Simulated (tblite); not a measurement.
**Geometry relaxation, with input and output: C₄H₁₁FO₂Si (part 1 of 4)**

The run: geometry relaxation of C₄H₁₁FO₂Si. Method and program: GFN2-xTB geometry optimisation, gas phase (tblite 0.8.0).

It belongs to a series of runs on one base structure; here: constitutional isomer.

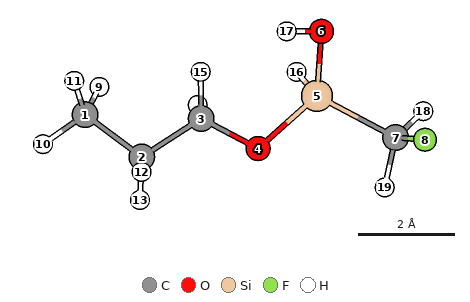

**Figure 1.** The structure as given in the input (ball-and-stick view, seen at a tilt; atoms are numbered from 1 in the order of the input).

**The input**
```
{"job": {"kind": "relax", "xc": "GFN2-xTB", "basis": "xTB"}, "charge": 0, "multiplicity": 1}
C     -3.080200    -0.040700    -0.239100
C     -1.920600    -0.871000     0.233600
C     -0.667900    -0.065300    -0.038400
O      0.502300    -0.646500     0.317200
Si     1.749900     0.448200    -0.089100
O      1.713200     1.857000     0.849900
C      3.417000    -0.391900    -0.091200
F      3.901500    -0.342500     1.204300
H     -2.701300     0.484800    -1.146900
H     -3.914600    -0.694100    -0.555300
H     -3.403100     0.710800     0.518300
H     -2.029600    -1.113200     1.319500
H     -1.875100    -1.810400    -0.365400
H     -0.634200     0.145300    -1.140600
H     -0.755200     0.943400     0.475500
H      1.457600     0.850000    -1.490800
H      0.924800     1.883700     1.443400
H      4.057000     0.121000    -0.804300
H      3.248700    -1.459400    -0.408100
```

The first line tells a small driver script what to run in tblite; the rest is the geometry in Å.

Launch command:
```bash
OMP_NUM_THREADS=1 python <driver script> task.json out
```

**Log**
```
step      E/eV     max force
  0    -784.28777    2.799
  1    -784.58305    1.246
  2    -784.68559    0.662
  3    -784.72527    0.579
  4    -784.75651    0.411
  5    -784.77551    0.436
  6    -784.80545    0.446
  7    -784.82581    0.340
  8    -784.84161    0.310
  9    -784.85530    0.404
 10    -784.87383    0.430
 11    -784.89797    0.347
 12    -784.92274    0.334
 13    -784.94112    0.259
 14    -784.95520    0.338
 15    -784.97007    0.327
 16    -784.98591    0.295
 17    -785.00280    0.271
 18    -785.02121    0.387
 19    -785.04176    0.422
 20    -785.06240    0.293
 21    -785.07977    0.291
 22    -785.09297    0.230
 23    -785.10453    0.286
 24    -785.11605    0.264
 25    -785.12730    0.248
 26    -785.13609    0.406
 27    -785.14963    0.301
 28    -785.17243    0.386
 29    -785.19759    0.475
 30    -785.21246    0.297
 31    -785.22446    0.461
 32    -785.23764    0.259
 33    -785.24677    0.201
 34    -785.25920    0.177
 35    -785.26346    0.187
 36    -785.26821    0.198
 37    -785.27161    0.331
 38    -785.27640    0.166
 39    -785.28065    0.162
 40    -785.28693    0.155
 41    -785.29190    0.159
 42    -785.29933    0.177
 43    -785.30463    0.143
 44    -785.30746    0.196
 45    -785.30959    0.309
 46    -785.31159    0.120
 47    -785.31364    0.060
 48    -785.31451    0.077
 49    -785.31545    0.091
 50    -785.31650    0.095
 51    -785.31765    0.088
 52    -785.31848    0.072
 53    -785.31895    0.052
 54    -785.31926    0.034
 55    -785.31956    0.038
 56    -785.31989    0.050
 57    -785.32024    0.052
 58    -785.32061    0.043
 59    -785.32105    0.044
 60    -785.32160    0.057
 61    -785.32223    0.076
 62    -785.32288    0.090
 63    -785.32357    0.089
 64    -785.32443    0.077
 65    -785.32552    0.067
 66    -785.32662    0.060
 67    -785.32746    0.060
 68    -785.32816    0.057
 69    -785.32891    0.064
 70    -785.32970    0.083
 71    -785.33029    0.071
 72    -785.33082    0.213
 73    -785.33151    0.100
 74    -785.33217    0.033
 75    -785.33260    0.036
 76    -785.33293    0.044
 77    -785.33317    0.044
 78    -785.33347    0.043
 79    -785.33387    0.057
 80    -785.33445    0.065
 81    -785.33535    0.081
 82    -785.33611    0.146
 83    -785.33706    0.073
 84    -785.33773    0.067
 85    -785.33871    0.079
 86    -785.33943    0.061
 87    -785.34080    0.090
 88    -785.34179    0.106
 89    -785.34248    0.070
 90    -785.34328    0.071
 91    -785.34515    0.088
 92    -785.34798    0.115
 93    -785.35109    0.150
 94    -785.35247    0.199
 95    -785.35491    0.103
 96    -785.35675    0.105
 97    -785.35817    0.111
 98    -785.35984    0.151
 99    -785.36146    0.108
100    -785.36299    0.128
101    -785.36449    0.074
102    -785.36605    0.127
103    -785.36824    0.099
104    -785.37066    0.112
105    -785.37248    0.084
106    -785.37331    0.168
107    -785.37462    0.091
108    -785.37617    0.071
109    -785.37804    0.084
110    -785.37993    0.126
111    -785.38174    0.123
112    -785.38383    0.141
113    -785.38593    0.096
114    -785.38488    0.325
115    -785.38894    0.076
116    -785.39030    0.069
117    -785.38821    0.445
118    -785.39400    0.107
119    -785.39548    0.085
120    -785.38106    0.658
121    -785.39696    0.059
122    -785.39777    0.065
123    -785.39791    0.206
124    -785.39924    0.061
125    -785.39960    0.061
126    -785.40043    0.082
127    -785.40095    0.055
128    -785.40181    0.054
129    -785.40213    0.047
130    -785.40251    0.041
131    -785.40279    0.040
132    -785.40305    0.036
133    -785.40317    0.036
134    -785.40327    0.031
135    -785.40339    0.022
136    -785.40351    0.025
137    -785.40359    0.026
138    -785.40367    0.023
139    -785.40379    0.022
140    -785.40400    0.028
141    -785.40428    0.043
142    -785.40455    0.046
143    -785.40476    0.031
144    -785.40491    0.022
145    -785.40499    0.016
146    -785.40504    0.015
147    -785.40508    0.014
148    -785.40513    0.016
149    -785.40518    0.016
150    -785.40522    0.017
151    -785.40526    0.016
152    -785.40529    0.014
153    -785.40532    0.013
154    -785.40535    0.015
155    -785.40537    0.012
156    -785.40539    0.013
157    -785.40541    0.014
158    -785.40545    0.018
159    -785.40550    0.020
160    -785.40556    0.020
161    -785.40564    0.021
162    -785.40572    0.017
163    -785.40578    0.016
164    -785.40583    0.016
165    -785.40587    0.014
166    -785.40590    0.014
167    -785.40592    0.015
168    -785.40595    0.015
169    -785.40598    0.012
170    -785.40601    0.014
171    -785.40603    0.012
172    -785.40605    0.008
```

**Trajectory as extended XYZ (Å, eV, eV/Å), 43 of the 173 frames kept, from step=0 to step=172**
```
19
Properties=species:S:1:pos:R:3:forces:R:3 step=0 energy=-784.28777
C    -3.0802   -0.0407   -0.2391   -0.6290   0.5360  -0.7510
C    -1.9206   -0.8710    0.2336    0.1800  -0.9270   0.6030
C    -0.6679   -0.0653   -0.0384   -1.3290   1.3440  -0.4600
O     0.5023   -0.6465    0.3172    2.6850   0.7920  -0.0190
Si    1.7499    0.4482   -0.0891   -1.3400   0.7860   0.4690
O     1.7132    1.8570    0.8499   -1.1090  -1.7430  -0.2100
C     3.4170   -0.3919   -0.0912   -0.7000  -0.9170   0.1520
F     3.9015   -0.3425    1.2043    0.4660  -0.2690  -0.6380
H    -2.7013    0.4848   -1.1469   -0.7330  -0.1000   0.5650
H    -3.9146   -0.6941   -0.5553    0.2430   0.5790   0.4010
H    -3.4031    0.7108    0.5183    0.1510  -0.6490  -0.6950
H    -2.0296   -1.1132    1.3195    0.2510   0.0020  -0.8220
H    -1.8751   -1.8104   -0.3654    0.0680   0.4860   0.5960
H    -0.6342    0.1453   -1.1406   -0.2530  -0.0030   0.6110
H    -0.7552    0.9434    0.4755   -0.2320  -0.7230  -0.4250
H     1.4576    0.8500   -1.4908    0.1370   0.0040   0.3190
H     0.9248    1.8837    1.4434    1.0760   0.1450  -0.6110
H     4.0570    0.1210   -0.8043    0.4070  -0.1750   0.4260
H     3.2487   -1.4594   -0.4081    0.6630   0.8340   0.4910
19
Properties=species:S:1:pos:R:3:forces:R:3 step=4 energy=-784.75651
C    -3.0879   -0.0433   -0.2576   -0.0780  -0.0250  -0.0510
C    -1.9173   -0.8786    0.2377    0.0600  -0.1160   0.0080
C    -0.6863   -0.0471   -0.0402   -0.0790   0.1170  -0.0350
O     0.5626   -0.5858    0.3046   -0.1510  -0.1390   0.0080
Si    1.7271    0.4691   -0.1050    0.0300  -0.0380  -0.1030
O     1.6816    1.7832    0.8307    0.0900   0.2230   0.0830
C     3.3801   -0.3970   -0.0842    0.3320  -0.2170   0.0870
F     3.9414   -0.3674    1.1677    0.2040  -0.0870   0.1070
H    -2.7528    0.4957   -1.1379   -0.2420   0.0890  -0.1540
H    -3.9259   -0.6674   -0.5338   -0.2030  -0.0570   0.0660
H    -3.4024    0.6813    0.4839   -0.0600   0.0410   0.0730
H    -2.0138   -1.1211    1.2931    0.0420  -0.0230   0.0520
H    -1.8654   -1.8019   -0.3326    0.0900  -0.1630   0.0260
H    -0.6576    0.1498   -1.1147   -0.1450   0.0760  -0.0930
H    -0.7844    0.9204    0.4598   -0.2230   0.1120   0.0620
H     1.4692    0.8618   -1.4789    0.0600   0.2320  -0.3340
H     0.9575    1.8997    1.4410    0.0460   0.0590   0.1140
H     4.0728    0.0985   -0.7606    0.1240   0.0190   0.0340
H     3.2917   -1.4406   -0.3805    0.1020  -0.1050   0.0500
19
Properties=species:S:1:pos:R:3:forces:R:3 step=8 energy=-784.84161
C    -3.1106   -0.0576   -0.2690   -0.1510  -0.0310   0.0910
C    -1.9195   -0.8905    0.2286   -0.1610   0.0370  -0.0630
C    -0.7080   -0.0270   -0.0469   -0.1310   0.0380  -0.0860
O     0.5486   -0.5626    0.2865   -0.0010   0.1880  -0.1940
Si    1.7420    0.4729   -0.1374    0.0790   0.0390   0.1410
O     1.6893    1.7842    0.8264    0.0750   0.0100  -0.1120
C     3.4165   -0.4213   -0.0618    0.0260   0.0220   0.0040
F     4.0104   -0.4033    1.1780   -0.0870   0.0110   0.0970
H    -2.8393    0.5116   -1.1632   -0.0510  -0.2590   0.0910
H    -3.9760   -0.6677   -0.5055    0.0140  -0.1230   0.0450
H    -3.4129    0.6701    0.4804    0.0290  -0.0270   0.0780
H    -1.9977   -1.1288    1.2914   -0.0780   0.0930  -0.0710
H    -1.8380   -1.8347   -0.3110   -0.0110   0.0630  -0.0700
H    -0.7037    0.1744   -1.1219   -0.0170   0.1230  -0.0540
H    -0.8503    0.9339    0.4661    0.0320  -0.0220   0.0010
H     1.4974    0.9179   -1.5288    0.1830  -0.0290   0.2490
H     0.9888    1.9196    1.4657    0.1660  -0.0840  -0.0780
H     4.1121    0.0862   -0.7288    0.0600  -0.0330  -0.0650
H     3.3413   -1.4682   -0.3564    0.0250  -0.0180  -0.0040
19
Properties=species:S:1:pos:R:3:forces:R:3 step=12 energy=-784.92274
C    -3.1819   -0.0904   -0.2503    0.1610  -0.1800   0.0120
C    -1.9560   -0.8932    0.2014    0.3040   0.1390   0.0120
C    -0.7673    0.0161   -0.0871    0.2920  -0.0080   0.0090
O     0.5211   -0.4954    0.2081   -0.1070  -0.1000   0.0560
Si    1.7881    0.4795   -0.1326    0.0240  -0.1300  -0.1720
O     1.7368    1.8118    0.7906    0.1200   0.0790   0.0440
C     3.4716   -0.4476   -0.0355   -0.1830   0.0800  -0.0230
F     4.0484   -0.4346    1.2204   -0.1470   0.0560  -0.1980
H    -2.9495    0.4420   -1.1686   -0.0370   0.0020  -0.0780
H    -4.0374   -0.7204   -0.4532   -0.1300  -0.1050   0.2080
H    -3.4220    0.6514    0.5094   -0.1430  -0.1030  -0.0720
H    -2.0110   -1.1057    1.2687   -0.0180  -0.0450   0.0080
H    -1.8208   -1.8448   -0.3186   -0.1930   0.1740  -0.0970
H    -0.7651    0.2494   -1.1555   -0.1170   0.1310  -0.0250
H    -0.9123    0.9476    0.4729    0.0140   0.0660  -0.0780
H     1.5971    0.9718   -1.5060    0.1880  -0.0290   0.0410
H     1.0772    1.9112    1.4730    0.0760  -0.0110   0.0770
H     4.1730    0.0597   -0.7130   -0.0980  -0.1430   0.2320
H     3.4005   -1.4992   -0.3314   -0.0070   0.1280   0.0440
19
Properties=species:S:1:pos:R:3:forces:R:3 step=16 energy=-784.98591
C    -3.2161   -0.1386   -0.2385   -0.1160   0.1300  -0.0240
C    -1.9434   -0.8739    0.1852   -0.2210  -0.0660  -0.0120
C    -0.7746    0.0577   -0.1187   -0.2110   0.0470   0.0320
O     0.5046   -0.4635    0.1583    0.1090   0.0260  -0.0190
Si    1.8111    0.4752   -0.1403   -0.1150   0.1560  -0.0340
O     1.7924    1.8275    0.7681   -0.0480  -0.1710   0.0490
C     3.4725   -0.4597   -0.0190    0.0260  -0.1010   0.0450
F     4.0408   -0.4410    1.2325   -0.0980   0.0450   0.2330
H    -3.0426    0.3788   -1.1813   -0.1050  -0.0670  -0.0150
H    -4.0870   -0.7832   -0.3632    0.2580  -0.0850   0.1160
H    -3.4583    0.6119    0.5112   -0.0670   0.0400  -0.0500
H    -2.0148   -1.0970    1.2509    0.2180  -0.0470  -0.0260
H    -1.8431   -1.8154   -0.3512    0.1020   0.0040  -0.0830
H    -0.8282    0.3326   -1.1815    0.1170  -0.0360   0.0860
H    -0.9437    0.9742    0.4605    0.1660   0.0860  -0.0120
H     1.7153    1.0069   -1.4931    0.0570   0.0130  -0.2170
H     1.1708    1.9010    1.4899    0.1290   0.0360   0.0690
H     4.2022    0.0226   -0.6679   -0.0250   0.1420  -0.1060
H     3.4322   -1.5067   -0.3091   -0.1750  -0.1510  -0.0300
19
Properties=species:S:1:pos:R:3:forces:R:3 step=20 energy=-785.06240
C    -3.2785   -0.1805   -0.2212    0.0420  -0.0830   0.1410
C    -1.9589   -0.8491    0.1579    0.2060   0.1340  -0.0560
C    -0.8114    0.1187   -0.1477    0.1830   0.0060  -0.0040
O     0.4884   -0.4164    0.0862   -0.1530   0.1940  -0.1570
Si    1.8232    0.4922   -0.1783    0.1560  -0.1060  -0.1800
O     1.8610    1.8161    0.7569   -0.0890   0.0670  -0.0010
C     3.4684   -0.4919    0.0115   -0.1170   0.1050  -0.0220
F     3.9799   -0.4350    1.2960   -0.1660  -0.1260  -0.1540
H    -3.1953    0.2743   -1.2078   -0.1430  -0.0990   0.0810
H    -4.0869   -0.9046   -0.2088   -0.0070  -0.0650  -0.1420
H    -3.5345    0.5836    0.5018    0.0250   0.2510   0.0250
H    -1.9577   -1.1044    1.2203    0.0470  -0.0460  -0.1110
H    -1.8493   -1.7649   -0.4255    0.1880   0.0460   0.0590
H    -0.8777    0.4311   -1.1958    0.0620  -0.1220  -0.0560
H    -0.9323    1.0365    0.4420   -0.0290  -0.0830   0.1150
H     1.8890    1.0510   -1.5368   -0.1500  -0.0540   0.0900
H     1.3300    1.8960    1.5452    0.0820  -0.0210   0.0880
H     4.2162    0.0023   -0.6228   -0.1250  -0.1230   0.1110
H     3.4168   -1.5457   -0.2806   -0.0120   0.1270   0.1730
19
Properties=species:S:1:pos:R:3:forces:R:3 step=25 energy=-785.12730
C    -3.3138   -0.2252   -0.1769    0.0340   0.0510  -0.0710
C    -1.9298   -0.8052    0.1264   -0.0940  -0.1130   0.0190
C    -0.8115    0.1892   -0.1847   -0.1610  -0.0380  -0.0210
O     0.4787   -0.3587   -0.0092    0.0380  -0.0660   0.0240
Si    1.8369    0.5129   -0.2224   -0.0740   0.1780   0.0620
O     1.8858    1.8220    0.7372   -0.0470   0.1010  -0.2170
C     3.4236   -0.5068    0.0338    0.0270  -0.1080   0.0730
F     3.8722   -0.4556    1.3351   -0.0140   0.0250   0.1720
H    -3.3547    0.1516   -1.1942    0.0880   0.0540  -0.1160
H    -4.0660   -1.0086   -0.1041    0.0280   0.0670   0.1780
H    -3.5827    0.6005    0.4857    0.1280  -0.2120   0.0050
H    -1.8886   -1.1191    1.1699    0.0950   0.0790   0.0420
H    -1.7945   -1.7001   -0.4820    0.1200   0.0030  -0.0500
H    -0.9043    0.4927   -1.2332   -0.0240   0.1550   0.0470
H    -0.9255    1.0733    0.4570    0.0300   0.0000  -0.1300
H     1.9814    1.0758   -1.5616   -0.1760   0.0860  -0.0350
H     1.4987    1.8717    1.6058    0.0460  -0.0940   0.1090
H     4.2032   -0.0401   -0.5690    0.0800  -0.0250  -0.0090
H     3.3811   -1.5610   -0.2212   -0.1240  -0.1430  -0.0830
19
Properties=species:S:1:pos:R:3:forces:R:3 step=29 energy=-785.19759
C    -3.3118   -0.2683   -0.1655    0.0070  -0.1140   0.0490
C    -1.8998   -0.7865    0.0965    0.1740  -0.0040  -0.1450
C    -0.8205    0.2383   -0.2250    0.1810   0.0250   0.0180
O     0.4770   -0.3318   -0.0848   -0.1900   0.2680   0.0160
Si    1.8246    0.5684   -0.2494    0.1690  -0.2170  -0.0600
O     1.8526    1.8873    0.7014   -0.2070  -0.1770   0.3610
C     3.3675   -0.5392    0.0696   -0.0760   0.1270  -0.0130
F     3.7421   -0.4733    1.4049   -0.0300  -0.0620  -0.2020
H    -3.4535    0.0517   -1.1933    0.1770  -0.0200  -0.0940
H    -4.0225   -1.0624    0.0317   -0.0940  -0.1200   0.0260
H    -3.5722    0.5666    0.4738    0.1370   0.1280   0.1480
H    -1.7936   -1.1086    1.1363   -0.0540   0.0480  -0.1000
H    -1.6917   -1.6390   -0.5477   -0.1370  -0.2110   0.0310
H    -0.9301    0.5848   -1.2606   -0.0210   0.0130   0.0980
H    -0.9090    1.1039    0.4384    0.0200   0.0730  -0.0270
H     1.9615    1.1192   -1.5926   -0.0610   0.1180   0.0270
H     1.6865    1.8048    1.6501    0.1850   0.0680  -0.4320
H     4.1956   -0.1042   -0.5080   -0.0940  -0.1780   0.2140
H     3.2875   -1.6025   -0.1834   -0.0870   0.2360   0.0850
```

Run time: the GFN2-xTB geometry optimisation behind this (19 atoms in its input) needed 1.3 s of wall time on one thread of Arm Neoverse V1, with a peak memory of 0.18 GiB. The host was shared with other jobs, which can slow a run.
